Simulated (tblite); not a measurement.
```xyz
12
charge 0, multiplicity 2
C    -0.5838   -1.2483   -0.0158
C    -0.4206    0.2424   -0.1128
C    -1.4597    1.0351   -0.4210
Cl   -3.0407    0.4211   -0.7243
Si    1.2365    0.9864    0.1949
C     2.5896   -0.1682    0.5837
N     3.4511   -0.8967    0.8336
H    -0.8857   -1.6530   -0.9815
H    -1.3663   -1.4926    0.7018
H     0.3390   -1.7339    0.2911
H    -1.3956    2.1080   -0.5036
H     1.5373    2.3990    0.1278
```

What structure does this define?

It has 12 atoms: 4 carbon, 5 hydrogen, 1 chlorine, 1 nitrogen and 1 silicon (C4H5ClNSi). SMILES: `C/C(=C\Cl)[SiH]C#N`. It has no ring. Among its groups: nitrile, alkene, C–Cl bond, Si–H bond. It is an open-shell species. Coordination: 1 C tetrahedral; 2 C trigonal planar; 1 Si trigonal planar; 1 C linear.

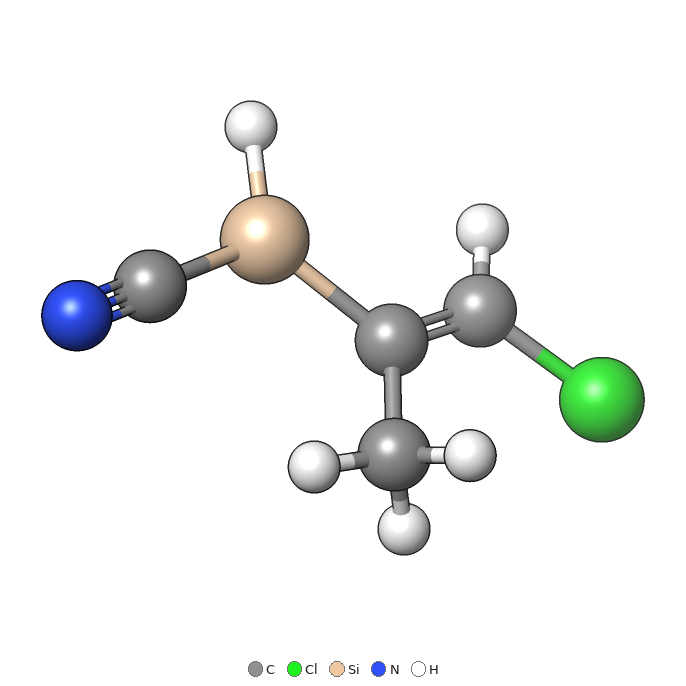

(Drawn from a calculation with tblite.)

Run time: the GFN2-xTB harmonic vibrations run behind this (12 atoms in its input) took 0.35 s of wall time on one thread of Arm Neoverse V2, with a peak memory of 0.18 GiB. The host was shared with other jobs, which can slow a run.
